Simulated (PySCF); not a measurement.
**COS: single-point calculation**

- system: COS, SMILES O=C=S
- method: CISD/STO-3G, RHF (PySCF 2.14.0)

The geometry comes from this level: GFN2-xTB.

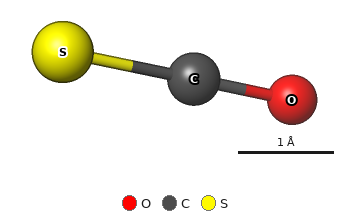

**Figure 1.** The input geometry (ball-and-stick view, seen at a tilt). Bond lengths as drawn: C–O 1.15 Å and C–S 1.54 Å.

Input file (job.py)
```python
# O=C=S
from pyscf import gto, ci

mol = gto.Mole()
mol.atom = 'O 0.917690 0.682680 0.579560; C 0.092740 0.066300 0.058350; S -1.010430 -0.748980 -0.637910'
mol.verbose = 3
mol.basis = 'sto-3g'
mol.max_memory = 1860
mol.spin = 0
mol.build()

mf = mol.RHF()
mf.conv_tol = 1e-10
mf.kernel()
if not mf.converged:
    mf = mf.newton().run(mf.mo_coeff, mf.mo_occ)

cisd = ci.CISD(mf, frozen=7)
cisd.kernel()
e_final = cisd.e_tot
print('E(%s) = %.9f' % ('CISD', e_final))
```

Machine: 1 thread of Arm Neoverse V1, 24 GiB of memory available, shared host.

Launched with:
```bash
OMP_NUM_THREADS=1 python job.py
```

Output
```
converged SCF energy = -504.402647779071
E(RCISD) = -504.5670983167699  E_corr = -0.1644505376986998
E(CISD) = -504.567098317
```

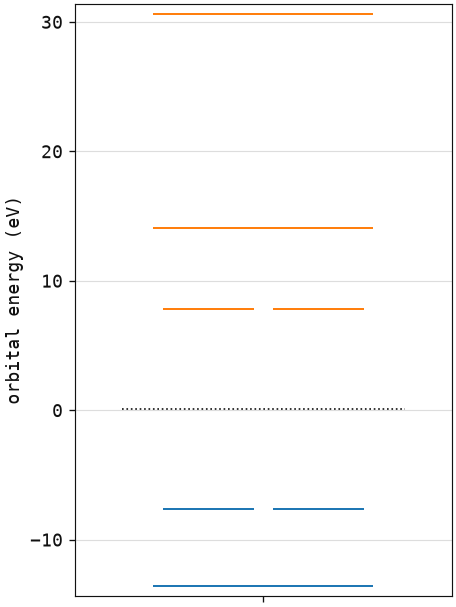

**Figure 2.** Orbital energies near the frontier (SCF reference); the dotted line parts filled from empty levels, and levels within 0.02 eV of each other stand side by side. Highest filled −7.63 eV, lowest empty 7.83 eV, 15.46 eV apart.

Summary

| quantity | value |
| --- | --- |
| outcome | converged |
| total energy | −504.567098 hartree |
| SCF energy | −504.402648 hartree |
| correlation energy | −0.164451 hartree |
| basis functions | 19 |
| HOMO of the SCF reference | −7.63 eV |
| LUMO of the SCF reference | 7.83 eV |
| wall time | 0.78 s |
| peak memory | 0.12 GiB |
